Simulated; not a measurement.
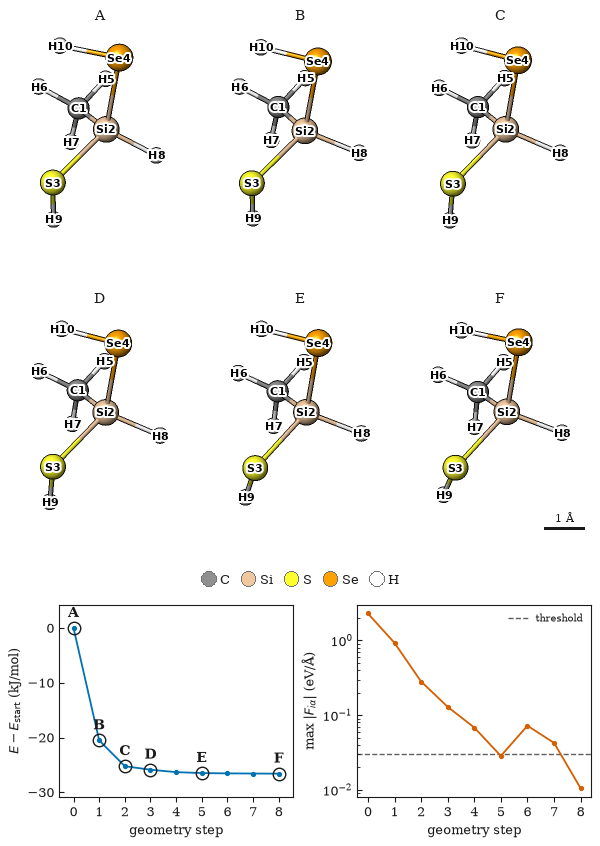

Frames of a relaxation of CH6SSeSi (coarse preliminary run), marked on the history of the run. A ball-and-stick model, seen from a free direction.

The start comes from a force field.

Level of theory: RKS PBE-D4/def2-SVP. (force threshold 0.03 eV/Å; at most 200 steps)

### Describe the path.

The largest move after the best rigid fit is that of H9, 0.32 Å. Largest moves by element: H 0.32 Å, S 0.12 Å, C 0.09 Å, Se 0.05 Å, Si 0.02 Å. Some distances before and after: C1–Si2 1.800 → 1.884 Å, Si2–H8 1.445 → 1.504 Å, Se4–H10 1.543 → 1.487 Å, C1–H6 1.161 → 1.108 Å. Bond angles that change, for instance: Se4–Si2–H8 108.5° → 102.9°, Si2–Se4–H10 88.1° → 92.3°, H5–C1–H6 105.3° → 108.7°. Over 8 geometry steps the energy falls by 26.6 kJ/mol. The largest force component goes from 2.3 to 0.011 eV/Å. The forces were under the threshold at step 5 (counted from 0), but the run went on from there. Cost: 13 s on 4 threads of Arm Neoverse V1 (shared host). From step 0 to 1: S3 moves most (0.12 Å), energy −20.5 kJ/mol. From step 1 to 2: H9 moves most (0.09 Å), energy −4.71 kJ/mol. From step 2 to 3: H9 moves most (0.04 Å), energy −0.64 kJ/mol. From step 3 to 5: H9 moves most (0.17 Å), energy −0.61 kJ/mol. From step 5 to 8: H9 moves most (0.09 Å), energy −0.11 kJ/mol.
